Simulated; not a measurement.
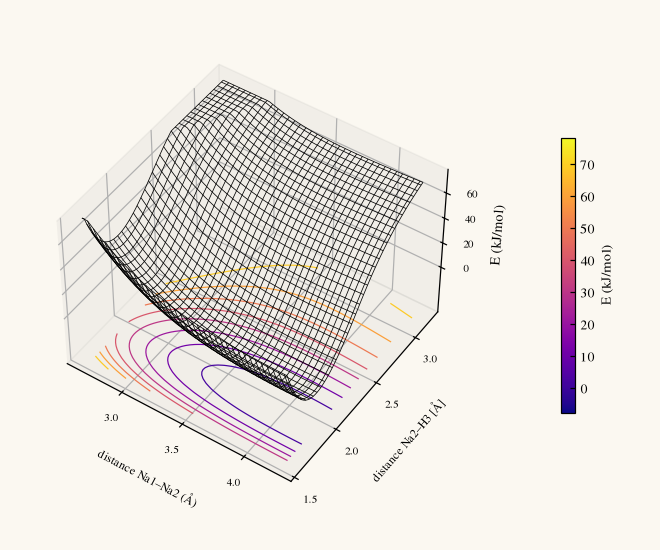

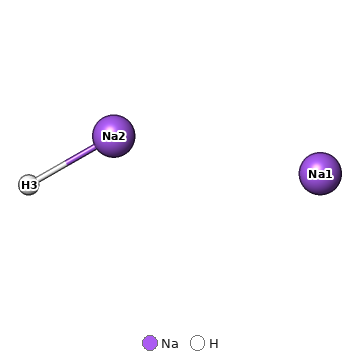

Energy landscape of the system Na + NaH, spin multiplicity 2. 
- First axis: distance Na1–Na2. Second axis: distance Na2–H3.
- Nothing is relaxed (the angle Na1–Na2–H3 is fixed at 140 degrees).
- The grid has 17 × 17 points.
- Energies: kJ/mol, counted from Na far from the relaxed NaH (each part in its own basis).
- In part of the range the unrestricted reference is strongly spin-contaminated.
- The calculation used UHF/def2-TZVPD.

The picture shows a relief with its contours projected below, the highest walls cut off. Between grid points the surface is interpolated. The second picture is the structure at the lowest point.

**Summarise what can be read from the map.**

The lowest grid point is at distance Na1–Na2 = 4.127 Å, distance Na2–H3 = 1.929 Å, −8 kJ/mol from Na far from the relaxed NaH (each part in its own basis). The highest grid point, distance Na1–Na2 = 2.656 Å, distance Na2–H3 = 3.176 Å, lies 109 kJ/mol above the lowest.

The values on the grid:

| distance Na2–H3 ↓, distance Na1–Na2 → | 2.700 | 2.838 | 3.009 | 3.202 | 3.413 | 3.639 | 3.877 | 4.127 |
| --- | --- | --- | --- | --- | --- | --- | --- | --- |
| 3.047 | 95 | 85 | 76 | 70 | 67 | 66 | 66 | 67 |
| 2.797 | 87 | 76 | 67 | 61 | 57 | 55 | 55 | 56 |
| 2.559 | 74 | 63 | 53 | 46 | 41 | 38 | 38 | 39 |
| 2.333 | 56 | 45 | 34 | 26 | 20 | 17 | 16 | 17 |
| 2.122 | 41 | 29 | 18 | 10 | 4 | 1 | −1 | −1 |
| 1.929 | 35 | 23 | 13 | 4 | −2 | −5 | −7 | −8 |
| 1.758 | 44 | 32 | 22 | 13 | 7 | 3 | 1 | 1 |
| 1.620 | 67 | 56 | 45 | 36 | 30 | 26 | 24 | 23 |

The table holds every second grid line.

The input of one point:

```yaml
crystal:
  periodic: [false, false, false]
  atoms:
    - { symbol: Na, position_ang: [-4.127, 0.0, 0.0] }
    - { symbol: Na, position_ang: [0.0, 0.0, 0.0] }
    - { symbol: H, position_ang: [1.4777, 1.239937, 0.0] }
magnetization:
  spin_polarized: true
  initial_magnetization: 1
basis:
  gaussian: { orbitals: def2-TZVPD }
hamiltonian:
  xc: hf
output:
  forces: true
```

Each point was launched as `dft run input.yaml --threads 1 --pin off --max-ram 2560MiB --backend cpu --events-out ev --progress --plain --runs-dir out`. The whole map (289 points run) took 20 min on 1 thread of Arm Neoverse N1 (shared host).
